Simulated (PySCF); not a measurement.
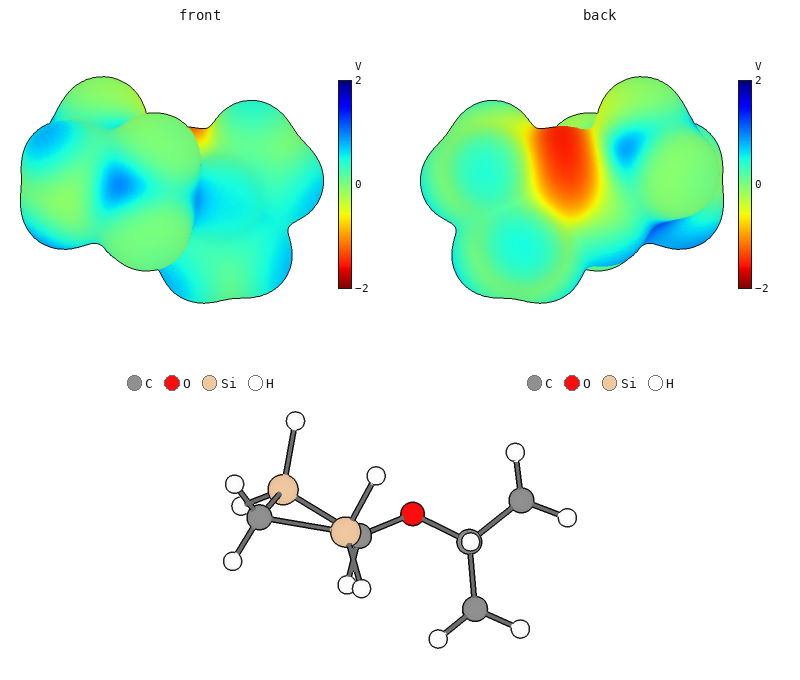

Figure. C₅H₁₄OSi₂. The electrostatic potential painted on the density surface at 0.002 e/bohr³, seen from the front and from behind; the colour scale runs from red (negative) to blue (positive). The bare structure is drawn below in the same view.

Geometry: PBE0-D3(BJ)/def2-SVP.

Method: PBE0/pcSseg-1, SCF density, gas phase, non-relativistic in PySCF 2.14.0.

Input

```
{"job": {"kind": "nmr", "xc": "PBE0", "basis": "pcSseg-1"}, "charge": 0, "multiplicity": 1}
C     -2.121799     0.408958    -1.235652
C     -1.527600     0.527127     0.159346
C     -2.586264     0.560234     1.241330
O     -0.671705    -0.554528     0.463485
C      0.543991    -0.566642    -0.212699
Si     1.850015     0.850641    -0.112417
C      3.211947    -0.474056    -0.215248
Si     1.926497    -1.736677     0.395224
H     -2.815009     1.239746    -1.434823
H     -2.675434    -0.538415    -1.329785
H     -1.344273     0.433508    -2.013923
H     -0.931866     1.466471     0.209964
H     -3.180079    -0.366558     1.217033
H     -2.114718     0.638406     2.231120
H     -3.265323     1.413980     1.102196
H      0.431306    -0.780320    -1.302417
H      1.838353     1.895792    -1.185189
H      1.841319     1.520320     1.224839
H      4.116827    -0.327375     0.390031
H      3.513958    -0.666330    -1.257835
H      1.972401    -3.113322    -0.189074
H      1.930600    -1.830937     1.885853
```

Launched as:

```sh
OMP_NUM_THREADS=1 python probes_run.py task.json out
```

### Where is the surface potential most negative and most positive?

The most negative region (about −1.5 V) lies over O4, the most positive (about +1.1 V) over Si6 and Si8. O4 is a likely acceptor of a hydrogen bond.

### How polar is the molecule by this calculation?

Its dipole moment is 1.26 D.

The PBE0/pcSseg-1 NMR shielding run behind this (22 atoms in its input) needed 1.7 min on one thread of Arm Neoverse N1, with a peak memory of 1 GiB. The host was shared with other jobs, which can slow a run.
